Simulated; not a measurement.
**Run report: CH₈BInSi, molecular dynamics (part 1 of 5)**

System: CH₈BInSi.
Method: RKS PBE0/def2-mTZVP.

It belongs to a series of runs on one base structure; here: dynamics from the highest image of the converged band. Figures and captions count atoms from 1; the log counts them from 0 in places.

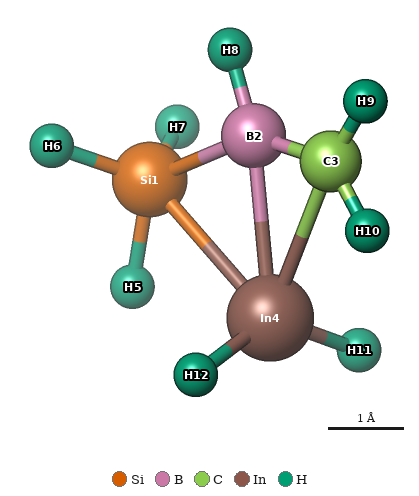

The input geometry (ball-and-stick view, seen at an oblique angle; atoms are numbered from 1 in the order of the input). Sticks mark near contacts.

## Key numbers

```csv
quantity,value
outcome,finished
mean temperature over the second half,715 K
trajectory,"200 steps, 100 fs"
ensemble,nve
temperature in the input,100.0 K
time step,0.5 fs
potential energy (last step),−14887.7897 eV
mean-field energy (last step),−14887.7897 eV
largest force (length of the vector) (last step),1.473 eV/Å
hardware,"2 threads of AMD EPYC (Zen 5), 16 GiB of memory available, shared host"
wall time,5.4 min (CPU time 11 min)
peak memory,0.32 GiB
```

## Notes

So short a trajectory is not equilibrated.

## The input
```yaml
crystal:
  periodic: [false, false, false]
  atoms:
    - { symbol: Si, position_ang: [-0.675451, 1.524986, 0.177158] }
    - { symbol: B, position_ang: [-0.603553, -0.351642, -0.703736] }
    - { symbol: C, position_ang: [0.015319, -1.647759, -0.815462] }
    - { symbol: In, position_ang: [1.246062, -0.33708, 0.91705] }
    - { symbol: H, position_ang: [0.282922, 2.003615, 1.2543] }
    - { symbol: H, position_ang: [-0.509552, 2.498179, -0.930174] }
    - { symbol: H, position_ang: [-2.018477, 1.628766, 0.798689] }
    - { symbol: H, position_ang: [-1.550935, -0.086259, -1.396913] }
    - { symbol: H, position_ang: [-0.402614, -2.349761, -1.533434] }
    - { symbol: H, position_ang: [0.864632, -2.165858, -0.334892] }
    - { symbol: H, position_ang: [0.733527, -0.951771, 2.425365] }
    - { symbol: H, position_ang: [2.695117, 0.179682, 0.17625] }
basis:
  gaussian: { orbitals: def2-mTZVP }
hamiltonian:
  xc: pbe0
md:
  timestep: 0.5
  n_steps: 200
  ensemble: nve
  temperature: 100.0
  initial_velocities: maxwell_boltzmann
  seed: 11644
```

Run as:
```bash
dft run input.yaml --threads 2 --pin off --max-ram 3072MiB --backend cpu --events-out ev --progress --plain --runs-dir out
```

## Log
```
Engine: dft, x86_64-unknown-linux-gnu
Functional definition: PBE0
  parameter a = 0.25
  parameter kappa = 0.804
  parameter beta = 0.06672455060314922
  exchange = (1 - a)*pbe_x(kappa = kappa, mu = beta*pi^2/3) + a*exact_x
  correlation = pbe_c(beta = beta)
1352 factors; integrals over basis functions are off by at most 6.0e-4 eV
mean field evaluation 1: about -14878.6370 eV, gradient 5.8e1 eV
mean field evaluation 2: about -14834.9485 eV, gradient 1.0e2 eV
mean field evaluation 4: about -14887.0502 eV, gradient 6.0e0 eV
mean field evaluation 8: about -14887.2010 eV, gradient 2.6e-1 eV
mean field evaluation 16: about -14887.2012 eV, gradient 5.4e-5 eV
mean field -14887.20122332 eV, -547.0945540498 hartree, gradient 5.4e-5 eV, S^2 0.000000; 0 other end points of the search recorded, 0 dependent functions left out
the calculation of the forces begins
reference -14887.20126877 eV, -547.0945557200 hartree; 27, 27 occupied and 93, 93 virtual orbitals, 1352 factors
md step     0: t =     0.00 fs  T =   100.0 K  F+E_penalty+E_count = -14887.20122332 eV  E_kin = 0.129260 eV  conserved = -14887.07196333 eV  (27 SCF iters)
these checks for a lower state are left out or cut short: starts, cluster_reference, orbital_swaps, neighbouring_geometries, increment
1352 factors; integrals over basis functions are off by at most 6.0e-4 eV
mean field -14887.20004671 eV, -547.0945108098 hartree, gradient 1.7e-5 eV, S^2 0.000000; 0 other end points of the search recorded, 0 dependent functions left out
the calculation of the forces begins
reference -14887.20009218 eV, -547.0945124810 hartree; 27, 27 occupied and 93, 93 virtual orbitals, 1352 factors
md step     1: t =     0.50 fs  T =    99.1 K  F+E_penalty+E_count = -14887.20004671 eV  E_kin = 0.128096 eV  conserved = -14887.07195104 eV  (25 SCF iters)
[... from here on the SCF iterations and repeated set-up lines of each step are left out, up to the last step ...]
md step     2: t =     1.00 fs  T =    96.5 K  F+E_penalty+E_count = -14887.19667979 eV  E_kin = 0.124763 eV  conserved = -14887.07191727 eV  (25 SCF iters)
md step     3: t =     1.50 fs  T =    92.7 K  F+E_penalty+E_count = -14887.19165395 eV  E_kin = 0.119784 eV  conserved = -14887.07187036 eV  (25 SCF iters)
md step     4: t =     2.00 fs  T =    88.1 K  F+E_penalty+E_count = -14887.18570914 eV  E_kin = 0.113888 eV  conserved = -14887.07182098 eV  (25 SCF iters)
md step     5: t =     2.50 fs  T =    83.4 K  F+E_penalty+E_count = -14887.17962485 eV  E_kin = 0.107845 eV  conserved = -14887.07177968 eV  (24 SCF iters)
md step     6: t =     3.00 fs  T =    79.1 K  F+E_penalty+E_count = -14887.17405402 eV  E_kin = 0.102300 eV  conserved = -14887.07175430 eV  (25 SCF iters)
md step     7: t =     3.50 fs  T =    75.5 K  F+E_penalty+E_count = -14887.16939951 eV  E_kin = 0.097651 eV  conserved = -14887.07174823 eV  (25 SCF iters)
md step     8: t =     4.00 fs  T =    72.7 K  F+E_penalty+E_count = -14887.16576056 eV  E_kin = 0.094001 eV  conserved = -14887.07175981 eV  (25 SCF iters)
md step     9: t =     4.50 fs  T =    70.5 K  F+E_penalty+E_count = -14887.16295900 eV  E_kin = 0.091176 eV  conserved = -14887.07178276 eV  (25 SCF iters)
md step    10: t =     5.00 fs  T =    68.7 K  F+E_penalty+E_count = -14887.16063629 eV  E_kin = 0.088828 eV  conserved = -14887.07180859 eV  (25 SCF iters)
md step    11: t =     5.50 fs  T =    67.0 K  F+E_penalty+E_count = -14887.15838995 eV  E_kin = 0.086561 eV  conserved = -14887.07182850 eV  (25 SCF iters)
md step    12: t =     6.00 fs  T =    65.0 K  F+E_penalty+E_count = -14887.15590999 eV  E_kin = 0.084074 eV  conserved = -14887.07183648 eV  (25 SCF iters)
md step    13: t =     6.50 fs  T =    62.8 K  F+E_penalty+E_count = -14887.15307071 eV  E_kin = 0.081239 eV  conserved = -14887.07183142 eV  (25 SCF iters)
md step    14: t =     7.00 fs  T =    60.4 K  F+E_penalty+E_count = -14887.14994802 eV  E_kin = 0.078131 eV  conserved = -14887.07181726 eV  (25 SCF iters)
md step    15: t =     7.50 fs  T =    58.0 K  F+E_penalty+E_count = -14887.14675950 eV  E_kin = 0.074959 eV  conserved = -14887.07180095 eV  (25 SCF iters)
md step    16: t =     8.00 fs  T =    55.7 K  F+E_penalty+E_count = -14887.14375604 eV  E_kin = 0.071966 eV  conserved = -14887.07178964 eV  (25 SCF iters)
md step    17: t =     8.50 fs  T =    53.6 K  F+E_penalty+E_count = -14887.14111251 eV  E_kin = 0.069325 eV  conserved = -14887.07178730 eV  (25 SCF iters)
md step    18: t =     9.00 fs  T =    51.9 K  F+E_penalty+E_count = -14887.13886657 eV  E_kin = 0.067073 eV  conserved = -14887.07179320 eV  (25 SCF iters)
md step    19: t =     9.50 fs  T =    50.4 K  F+E_penalty+E_count = -14887.13692888 eV  E_kin = 0.065126 eV  conserved = -14887.07180272 eV  (24 SCF iters)
md step    20: t =    10.00 fs  T =    49.0 K  F+E_penalty+E_count = -14887.13515369 eV  E_kin = 0.063344 eV  conserved = -14887.07180979 eV  (25 SCF iters)
md step    21: t =    10.50 fs  T =    47.7 K  F+E_penalty+E_count = -14887.13343207 eV  E_kin = 0.061622 eV  conserved = -14887.07180969 eV  (27 SCF iters)
md step    22: t =    11.00 fs  T =    46.4 K  F+E_penalty+E_count = -14887.13176489 eV  E_kin = 0.059964 eV  conserved = -14887.07180106 eV  (24 SCF iters)
md step    23: t =    11.50 fs  T =    45.3 K  F+E_penalty+E_count = -14887.13028604 eV  E_kin = 0.058500 eV  conserved = -14887.07178585 eV  (25 SCF iters)
md step    24: t =    12.00 fs  T =    44.5 K  F+E_penalty+E_count = -14887.12923187 eV  E_kin = 0.057463 eV  conserved = -14887.07176864 eV  (25 SCF iters)
md step    25: t =    12.50 fs  T =    44.2 K  F+E_penalty+E_count = -14887.12887087 eV  E_kin = 0.057116 eV  conserved = -14887.07175477 eV  (25 SCF iters)
md step    26: t =    13.00 fs  T =    44.6 K  F+E_penalty+E_count = -14887.12942012 eV  E_kin = 0.057671 eV  conserved = -14887.07174871 eV  (25 SCF iters)
md step    27: t =    13.50 fs  T =    45.8 K  F+E_penalty+E_count = -14887.13097427 eV  E_kin = 0.059221 eV  conserved = -14887.07175296 eV  (24 SCF iters)
md step    28: t =    14.00 fs  T =    47.7 K  F+E_penalty+E_count = -14887.13346611 eV  E_kin = 0.061699 eV  conserved = -14887.07176725 eV  (25 SCF iters)
md step    29: t =    14.50 fs  T =    50.2 K  F+E_penalty+E_count = -14887.13666939 eV  E_kin = 0.064881 eV  conserved = -14887.07178877 eV  (25 SCF iters)
md step    30: t =    15.00 fs  T =    52.9 K  F+E_penalty+E_count = -14887.14024337 eV  E_kin = 0.068431 eV  conserved = -14887.07181284 eV  (26 SCF iters)
md step    31: t =    15.50 fs  T =    55.7 K  F+E_penalty+E_count = -14887.14380891 eV  E_kin = 0.071975 eV  conserved = -14887.07183366 eV  (25 SCF iters)
md step    32: t =    16.00 fs  T =    58.2 K  F+E_penalty+E_count = -14887.14703867 eV  E_kin = 0.075192 eV  conserved = -14887.07184623 eV  (25 SCF iters)
md step    33: t =    16.50 fs  T =    60.3 K  F+E_penalty+E_count = -14887.14973527 eV  E_kin = 0.077887 eV  conserved = -14887.07184783 eV  (25 SCF iters)
md step    34: t =    17.00 fs  T =    61.9 K  F+E_penalty+E_count = -14887.15187249 eV  E_kin = 0.080033 eV  conserved = -14887.07183935 eV  (25 SCF iters)
md step    35: t =    17.50 fs  T =    63.2 K  F+E_penalty+E_count = -14887.15358147 eV  E_kin = 0.081756 eV  conserved = -14887.07182512 eV  (26 SCF iters)
md step    36: t =    18.00 fs  T =    64.4 K  F+E_penalty+E_count = -14887.15508328 eV  E_kin = 0.083272 eV  conserved = -14887.07181146 eV  (26 SCF iters)
md step    37: t =    18.50 fs  T =    65.6 K  F+E_penalty+E_count = -14887.15659118 eV  E_kin = 0.084787 eV  conserved = -14887.07180413 eV  (26 SCF iters)
md step    38: t =    19.00 fs  T =    66.9 K  F+E_penalty+E_count = -14887.15822245 eV  E_kin = 0.086417 eV  conserved = -14887.07180560 eV  (25 SCF iters)
md step    39: t =    19.50 fs  T =    68.2 K  F+E_penalty+E_count = -14887.15995973 eV  E_kin = 0.088146 eV  conserved = -14887.07181407 eV  (25 SCF iters)
md step    40: t =    20.00 fs  T =    69.5 K  F+E_penalty+E_count = -14887.16167891 eV  E_kin = 0.089855 eV  conserved = -14887.07182414 eV  (24 SCF iters)
md step    41: t =    20.50 fs  T =    70.7 K  F+E_penalty+E_count = -14887.16323175 eV  E_kin = 0.091402 eV  conserved = -14887.07182942 eV  (25 SCF iters)
md step    42: t =    21.00 fs  T =    71.7 K  F+E_penalty+E_count = -14887.16454461 eV  E_kin = 0.092719 eV  conserved = -14887.07182516 eV  (25 SCF iters)
md step    43: t =    21.50 fs  T =    72.6 K  F+E_penalty+E_count = -14887.16569150 eV  E_kin = 0.093881 eV  conserved = -14887.07181004 eV  (27 SCF iters)
md step    44: t =    22.00 fs  T =    73.6 K  F+E_penalty+E_count = -14887.16691290 eV  E_kin = 0.095126 eV  conserved = -14887.07178699 eV  (24 SCF iters)
md step    45: t =    22.50 fs  T =    74.9 K  F+E_penalty+E_count = -14887.16857348 eV  E_kin = 0.096812 eV  conserved = -14887.07176130 eV  (25 SCF iters)
md step    46: t =    23.00 fs  T =    76.9 K  F+E_penalty+E_count = -14887.17107790 eV  E_kin = 0.099339 eV  conserved = -14887.07173934 eV  (25 SCF iters)
md step    47: t =    23.50 fs  T =    79.7 K  F+E_penalty+E_count = -14887.17477034 eV  E_kin = 0.103044 eV  conserved = -14887.07172666 eV  (24 SCF iters)
md step    48: t =    24.00 fs  T =    83.6 K  F+E_penalty+E_count = -14887.17984779 eV  E_kin = 0.108122 eV  conserved = -14887.07172624 eV  (25 SCF iters)
md step    49: t =    24.50 fs  T =    88.6 K  F+E_penalty+E_count = -14887.18631120 eV  E_kin = 0.114573 eV  conserved = -14887.07173825 eV  (25 SCF iters)
md step    50: t =    25.00 fs  T =    94.5 K  F+E_penalty+E_count = -14887.19396596 eV  E_kin = 0.122207 eV  conserved = -14887.07175926 eV  (25 SCF iters)
md step    51: t =    25.50 fs  T =   101.1 K  F+E_penalty+E_count = -14887.20247574 eV  E_kin = 0.130692 eV  conserved = -14887.07178339 eV  (25 SCF iters)
md step    52: t =    26.00 fs  T =   108.0 K  F+E_penalty+E_count = -14887.21145669 eV  E_kin = 0.139653 eV  conserved = -14887.07180344 eV  (25 SCF iters)
md step    53: t =    26.50 fs  T =   115.1 K  F+E_penalty+E_count = -14887.22059047 eV  E_kin = 0.148777 eV  conserved = -14887.07181327 eV  (25 SCF iters)
md step    54: t =    27.00 fs  T =   122.2 K  F+E_penalty+E_count = -14887.22972243 eV  E_kin = 0.157913 eV  conserved = -14887.07180950 eV  (24 SCF iters)
md step    55: t =    27.50 fs  T =   129.3 K  F+E_penalty+E_count = -14887.23891333 eV  E_kin = 0.167120 eV  conserved = -14887.07179340 eV  (25 SCF iters)
md step    56: t =    28.00 fs  T =   136.7 K  F+E_penalty+E_count = -14887.24842020 eV  E_kin = 0.176650 eV  conserved = -14887.07177066 eV  (24 SCF iters)
md step    57: t =    28.50 fs  T =   144.6 K  F+E_penalty+E_count = -14887.25860766 eV  E_kin = 0.186858 eV  conserved = -14887.07174976 eV  (25 SCF iters)
md step    58: t =    29.00 fs  T =   153.2 K  F+E_penalty+E_count = -14887.26981769 eV  E_kin = 0.198079 eV  conserved = -14887.07173869 eV  (24 SCF iters)
md step    59: t =    29.50 fs  T =   162.9 K  F+E_penalty+E_count = -14887.28224733 eV  E_kin = 0.210506 eV  conserved = -14887.07174180 eV  (24 SCF iters)
md step    60: t =    30.00 fs  T =   173.4 K  F+E_penalty+E_count = -14887.29588299 eV  E_kin = 0.224125 eV  conserved = -14887.07175802 eV  (25 SCF iters)
md step    61: t =    30.50 fs  T =   184.7 K  F+E_penalty+E_count = -14887.31051653 eV  E_kin = 0.238735 eV  conserved = -14887.07178171 eV  (25 SCF iters)
md step    62: t =    31.00 fs  T =   196.5 K  F+E_penalty+E_count = -14887.32583103 eV  E_kin = 0.254026 eV  conserved = -14887.07180537 eV  (24 SCF iters)
md step    63: t =    31.50 fs  T =   208.6 K  F+E_penalty+E_count = -14887.34151469 eV  E_kin = 0.269692 eV  conserved = -14887.07182282 eV  (24 SCF iters)
md step    64: t =    32.00 fs  T =   220.9 K  F+E_penalty+E_count = -14887.35735437 eV  E_kin = 0.285523 eV  conserved = -14887.07183157 eV  (25 SCF iters)
md step    65: t =    32.50 fs  T =   233.2 K  F+E_penalty+E_count = -14887.37327410 eV  E_kin = 0.301441 eV  conserved = -14887.07183295 eV  (27 SCF iters)
md step    66: t =    33.00 fs  T =   245.6 K  F+E_penalty+E_count = -14887.38931207 eV  E_kin = 0.317481 eV  conserved = -14887.07183143 eV  (31 SCF iters)
md step    67: t =    33.50 fs  T =   258.2 K  F+E_penalty+E_count = -14887.40555095 eV  E_kin = 0.333719 eV  conserved = -14887.07183204 eV  (30 SCF iters)
md step    68: t =    34.00 fs  T =   270.9 K  F+E_penalty+E_count = -14887.42203299 eV  E_kin = 0.350194 eV  conserved = -14887.07183946 eV  (31 SCF iters)
md step    69: t =    34.50 fs  T =   283.8 K  F+E_penalty+E_count = -14887.43868605 eV  E_kin = 0.366830 eV  conserved = -14887.07185617 eV  (31 SCF iters)
md step    70: t =    35.00 fs  T =   296.6 K  F+E_penalty+E_count = -14887.45528379 eV  E_kin = 0.383402 eV  conserved = -14887.07188169 eV  (31 SCF iters)
md step    71: t =    35.50 fs  T =   309.1 K  F+E_penalty+E_count = -14887.47145103 eV  E_kin = 0.399538 eV  conserved = -14887.07191303 eV  (30 SCF iters)
md step    72: t =    36.00 fs  T =   320.9 K  F+E_penalty+E_count = -14887.48671271 eV  E_kin = 0.414768 eV  conserved = -14887.07194492 eV  (30 SCF iters)
md step    73: t =    36.50 fs  T =   331.6 K  F+E_penalty+E_count = -14887.50057810 eV  E_kin = 0.428607 eV  conserved = -14887.07197100 eV  (30 SCF iters)
md step    74: t =    37.00 fs  T =   340.9 K  F+E_penalty+E_count = -14887.51264205 eV  E_kin = 0.440656 eV  conserved = -14887.07198562 eV  (30 SCF iters)
md step    75: t =    37.50 fs  T =   348.7 K  F+E_penalty+E_count = -14887.52267702 eV  E_kin = 0.450692 eV  conserved = -14887.07198518 eV  (31 SCF iters)
md step    76: t =    38.00 fs  T =   354.9 K  F+E_penalty+E_count = -14887.53069040 eV  E_kin = 0.458721 eV  conserved = -14887.07196983 eV  (31 SCF iters)
md step    77: t =    38.50 fs  T =   359.7 K  F+E_penalty+E_count = -14887.53692420 eV  E_kin = 0.464980 eV  conserved = -14887.07194375 eV  (31 SCF iters)
md step    78: t =    39.00 fs  T =   363.5 K  F+E_penalty+E_count = -14887.54179200 eV  E_kin = 0.469878 eV  conserved = -14887.07191409 eV  (31 SCF iters)
md step    79: t =    39.50 fs  T =   366.6 K  F+E_penalty+E_count = -14887.54577004 eV  E_kin = 0.473882 eV  conserved = -14887.07188850 eV  (31 SCF iters)
md step    80: t =    40.00 fs  T =   369.3 K  F+E_penalty+E_count = -14887.54927866 eV  E_kin = 0.477406 eV  conserved = -14887.07187266 eV  (30 SCF iters)
md step    81: t =    40.50 fs  T =   371.9 K  F+E_penalty+E_count = -14887.55259490 eV  E_kin = 0.480727 eV  conserved = -14887.07186826 eV  (31 SCF iters)
md step    82: t =    41.00 fs  T =   374.4 K  F+E_penalty+E_count = -14887.55582409 eV  E_kin = 0.483951 eV  conserved = -14887.07187313 eV  (30 SCF iters)
md step    83: t =    41.50 fs  T =   376.8 K  F+E_penalty+E_count = -14887.55893107 eV  E_kin = 0.487048 eV  conserved = -14887.07188272 eV  (27 SCF iters)
md step    84: t =    42.00 fs  T =   379.0 K  F+E_penalty+E_count = -14887.56180830 eV  E_kin = 0.489916 eV  conserved = -14887.07189213 eV  (30 SCF iters)
md step    85: t =    42.50 fs  T =   381.0 K  F+E_penalty+E_count = -14887.56434897 eV  E_kin = 0.492451 eV  conserved = -14887.07189807 eV  (31 SCF iters)
md step    86: t =    43.00 fs  T =   382.6 K  F+E_penalty+E_count = -14887.56649822 eV  E_kin = 0.494599 eV  conserved = -14887.07189921 eV  (30 SCF iters)
md step    87: t =    43.50 fs  T =   384.0 K  F+E_penalty+E_count = -14887.56827372 eV  E_kin = 0.496378 eV  conserved = -14887.07189599 eV  (30 SCF iters)
md step    88: t =    44.00 fs  T =   385.2 K  F+E_penalty+E_count = -14887.56975928 eV  E_kin = 0.497870 eV  conserved = -14887.07188960 eV  (30 SCF iters)
md step    89: t =    44.50 fs  T =   386.2 K  F+E_penalty+E_count = -14887.57108434 eV  E_kin = 0.499203 eV  conserved = -14887.07188152 eV  (31 SCF iters)
md step    90: t =    45.00 fs  T =   387.2 K  F+E_penalty+E_count = -14887.57240047 eV  E_kin = 0.500528 eV  conserved = -14887.07187271 eV  (31 SCF iters)
md step    91: t =    45.50 fs  T =   388.4 K  F+E_penalty+E_count = -14887.57386457 eV  E_kin = 0.502001 eV  conserved = -14887.07186348 eV  (31 SCF iters)
md step    92: t =    46.00 fs  T =   389.7 K  F+E_penalty+E_count = -14887.57563315 eV  E_kin = 0.503780 eV  conserved = -14887.07185345 eV  (30 SCF iters)
md step    93: t =    46.50 fs  T =   391.5 K  F+E_penalty+E_count = -14887.57786905 eV  E_kin = 0.506028 eV  conserved = -14887.07184150 eV  (24 SCF iters)
md step    94: t =    47.00 fs  T =   393.7 K  F+E_penalty+E_count = -14887.58075928 eV  E_kin = 0.508933 eV  conserved = -14887.07182626 eV  (24 SCF iters)
md step    95: t =    47.50 fs  T =   396.7 K  F+E_penalty+E_count = -14887.58453674 eV  E_kin = 0.512730 eV  conserved = -14887.07180698 eV  (25 SCF iters)
md step    96: t =    48.00 fs  T =   400.5 K  F+E_penalty+E_count = -14887.58949310 eV  E_kin = 0.517709 eV  conserved = -14887.07178432 eV  (25 SCF iters)
md step    97: t =    48.50 fs  T =   405.5 K  F+E_penalty+E_count = -14887.59596750 eV  E_kin = 0.524206 eV  conserved = -14887.07176141 eV  (25 SCF iters)
md step    98: t =    49.00 fs  T =   412.0 K  F+E_penalty+E_count = -14887.60429820 eV  E_kin = 0.532555 eV  conserved = -14887.07174369 eV  (24 SCF iters)
md step    99: t =    49.50 fs  T =   420.1 K  F+E_penalty+E_count = -14887.61473918 eV  E_kin = 0.543002 eV  conserved = -14887.07173756 eV  (25 SCF iters)
md step   100: t =    50.00 fs  T =   429.8 K  F+E_penalty+E_count = -14887.62736307 eV  E_kin = 0.555615 eV  conserved = -14887.07174783 eV  (24 SCF iters)
md step   101: t =    50.50 fs  T =   441.1 K  F+E_penalty+E_count = -14887.64198909 eV  E_kin = 0.570214 eV  conserved = -14887.07177534 eV  (25 SCF iters)
md step   102: t =    51.00 fs  T =   453.6 K  F+E_penalty+E_count = -14887.65817398 eV  E_kin = 0.586359 eV  conserved = -14887.07181533 eV  (26 SCF iters)
md step   103: t =    51.50 fs  T =   466.8 K  F+E_penalty+E_count = -14887.67528559 eV  E_kin = 0.603427 eV  conserved = -14887.07185888 eV  (28 SCF iters)
md step   104: t =    52.00 fs  T =   480.2 K  F+E_penalty+E_count = -14887.69264271 eV  E_kin = 0.620747 eV  conserved = -14887.07189549 eV  (26 SCF iters)
md step   105: t =    52.50 fs  T =   493.4 K  F+E_penalty+E_count = -14887.70967768 eV  E_kin = 0.637761 eV  conserved = -14887.07191659 eV  (30 SCF iters)
md step   106: t =    53.00 fs  T =   506.1 K  F+E_penalty+E_count = -14887.72606863 eV  E_kin = 0.654150 eV  conserved = -14887.07191827 eV  (31 SCF iters)
md step   107: t =    53.50 fs  T =   518.3 K  F+E_penalty+E_count = -14887.74180014 eV  E_kin = 0.669898 eV  conserved = -14887.07190214 eV  (30 SCF iters)
md step   108: t =    54.00 fs  T =   530.1 K  F+E_penalty+E_count = -14887.75713894 eV  E_kin = 0.685265 eV  conserved = -14887.07187430 eV  (31 SCF iters)
md step   109: t =    54.50 fs  T =   542.1 K  F+E_penalty+E_count = -14887.77253757 eV  E_kin = 0.700694 eV  conserved = -14887.07184356 eV  (31 SCF iters)
```
